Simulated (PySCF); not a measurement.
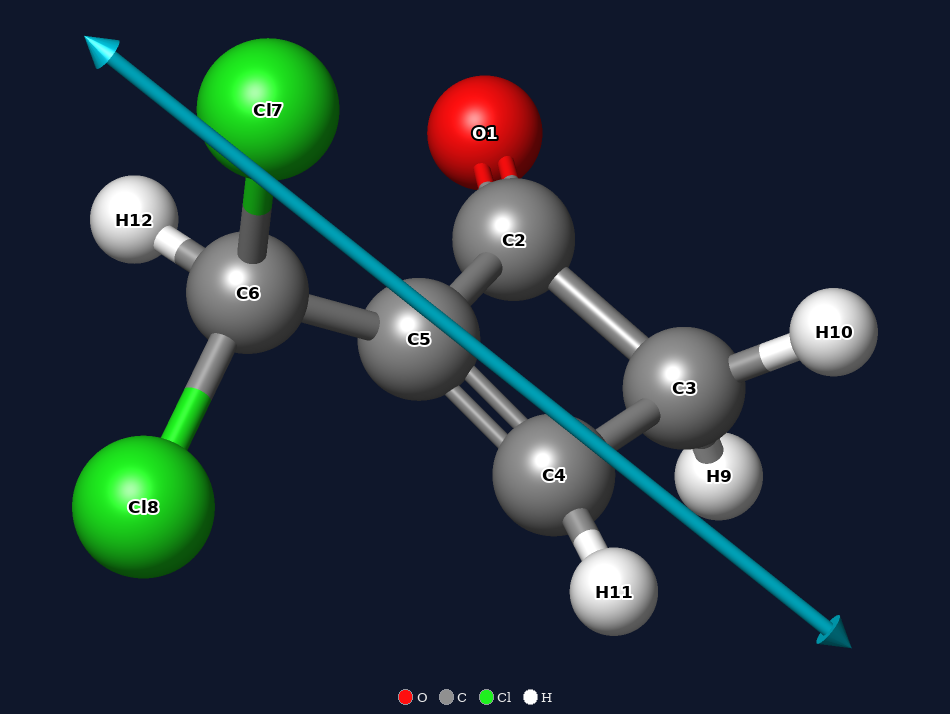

The double arrow shows the direction of the transition dipole to excited singlet state 2 (its length means nothing). Geometry: a distorted geometry made from a computed GFN2-xTB structure, not a minimum. Method: TDDFT ωB97X-D/def2-SVPD, vertical, gas phase, core orbitals frozen in the response (PySCF 2.14.0).

Where does the transition lie, and how strong is it?

Answer. 5.47 eV (227 nm), oscillator strength 0.033, of mixed character, with the largest part HOMO → LUMO+1 (weight 0.34); transition dipole 1.26 D.

The TDDFT wB97X-D/def2-SVPD run behind this (12 atoms in its input) needed 72 s on one thread (processor not recorded).
